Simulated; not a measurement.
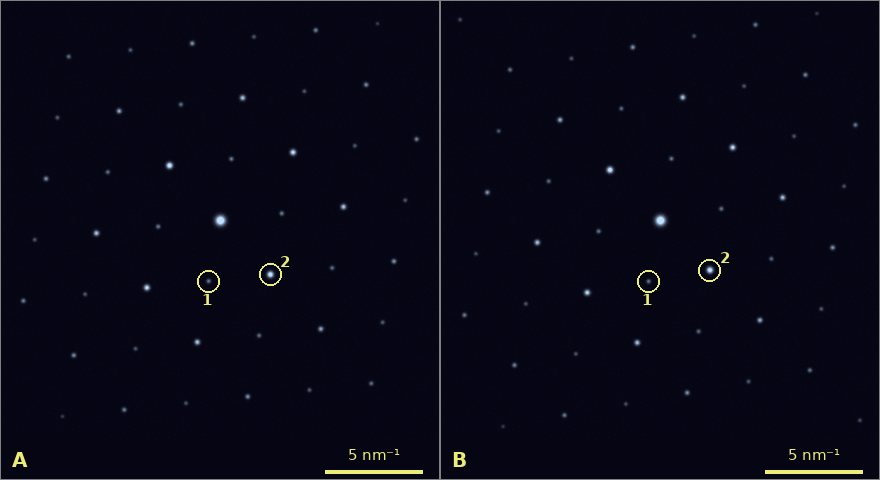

Kinematic electron diffraction patterns (200 kV, B = 0.5 Å², same scale) along [111] of the run's own cell, for the start and the end of one relaxation of BiS2N with the program, DFT, PAW plane waves, r2scan. k mesh 7×7×7. The start is a generated model structure, and the relaxation ends in the nearest stationary point of its symmetry, not necessarily the ground state. Spot 1 is -1 0 1 and spot 2 is -1 -1 2 in both.

Start structure:

```
CELL_PARAMETERS angstrom
1.88041 3.25696 0.00000
-1.88041 3.25696 0.00000
0.00000 -2.17131 6.68085
ATOMIC_POSITIONS crystal
N 0.50000 0.50000 0.50000
Bi 0.00000 0.00000 0.00000
S 0.26240 0.26240 0.78720
S 0.73760 0.73760 0.21280
```

### Which pattern belongs to the start structure, and which to the relaxed one?

B is the start: its cell gives d(1) = 3.097 Å, d(2) = 2.731 Å and an angle of 55.4°. A is the relaxed structure, with d(1) = 3.111 Å (+0.4 %), d(2) = 2.603 Å (-4.7 %) and 53.3°.

### What did the relaxation do to the structure and the energy?

The volume changed by -12.6 % to 17.88 Å³ an atom; with the mean shift removed, the atoms moved by up to 0.45 Å relative to the cell; the space group stayed R-3m (No. 166); the free energy fell by 490 meV an atom. Relaxed cell: a = 3.880 Å, b = 3.880 Å, c = 5.926 Å, α = 109.11°, β = 109.11°, γ = 60.00°.

Time and hardware: the run behind this (4 atoms in its input) took 42 s on 2 threads of AMD EPYC 9R45 (Zen 5), with a peak memory of 0.7 GiB. Command: `dft run input.yaml --threads 2 --pin off --max-ram 3584MiB --backend cpu --events-out ev --progress --plain --runs-dir out`. The host was shared, and the program was a development build.
